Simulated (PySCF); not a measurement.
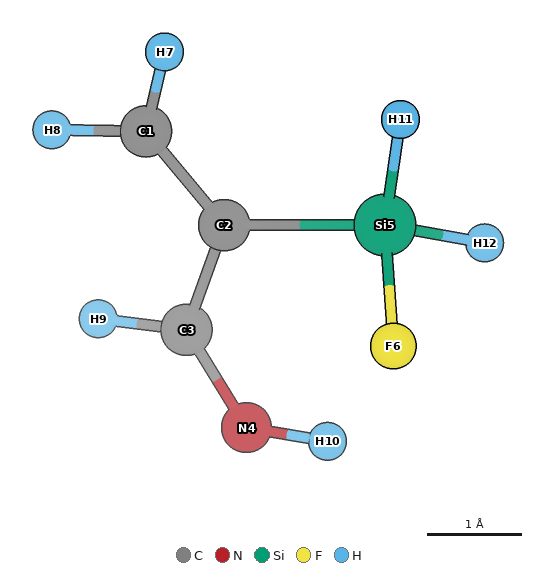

Starting structure of C3H6FNSi. The picture is a ball-and-stick view, seen at a tilt.

The start comes from GFN2-xTB. Its atoms were then displaced at random by about 0.01 Å.

Theory: PBE0-D3(BJ)/def2-SVP geometry optimisation, gas phase (PySCF 2.14.0, density-fitted response routines).

```xyz
12

C     0.1770    1.5099   -0.8555
C    -0.0883    0.3625   -0.2626
C    -1.4886   -0.1167   -0.1971
N    -1.8868   -1.1159    0.4158
Si    1.3075   -0.6891    0.4663
F     1.0414   -0.8261    2.0594
H     1.1584    1.9455   -0.9422
H    -0.6241    2.1368   -1.2870
H    -2.2039    0.4855   -0.7119
H    -1.2324   -1.6644    0.9465
H     2.5829   -0.0090    0.3826
H     1.2966   -2.0473   -0.0232
```

**What does the optimiser find from here?**

H12 moves most after the best rigid fit: 0.38 Å. By element the largest moves are H 0.38 Å, F 0.36 Å, N 0.18 Å, C 0.05 Å, Si 0.02 Å. Among the contacts that change: Si5–H12 1.444 → 1.489 Å, Si5–H11 1.448 → 1.488 Å, C3–H9 1.067 → 1.106 Å, C3–N4 1.238 → 1.270 Å. Bond angles that change, for instance: C3–N4–H10 119.5° → 111.4°, F6–Si5–H11 104.0° → 109.1°, H11–Si5–H12 115.4° → 111.3°. After 13 geometry steps the energy has fallen by 0.231 eV.

The structure at the end:

```xyz
12

C     0.1909    1.4829   -0.8944
C    -0.0965    0.3457   -0.2365
C    -1.4992   -0.1139   -0.1474
N    -1.9712   -1.0520    0.5672
Si    1.3004   -0.6771    0.4748
F     0.8941   -1.1460    1.9854
H     1.2104    1.8744   -0.9683
H    -0.5951    2.0731   -1.3815
H    -2.2112    0.4473   -0.7810
H    -1.2418   -1.4888    1.1427
H     2.5352    0.1501    0.5383
H     1.5237   -1.9239   -0.3084
```

After the run, drawn alike:

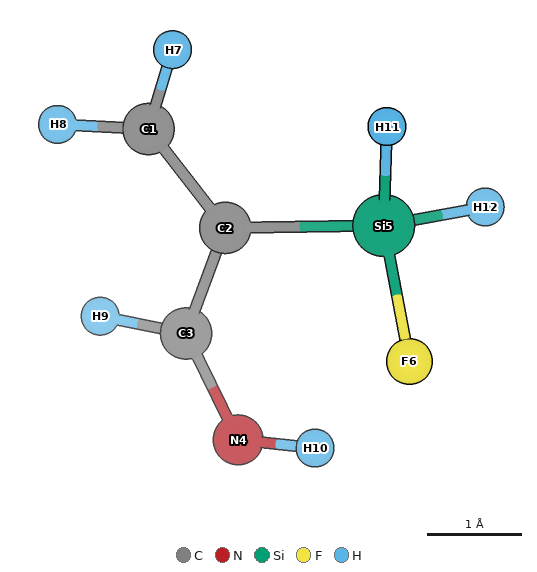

Time and hardware: the PBE0-D3(BJ)/def2-SVP geometry optimisation behind this (12 atoms in its input) took 74 s (wall time) on one thread of Arm Neoverse V1, with a peak memory of 0.52 GiB. The host was shared with other jobs, which can slow a run.
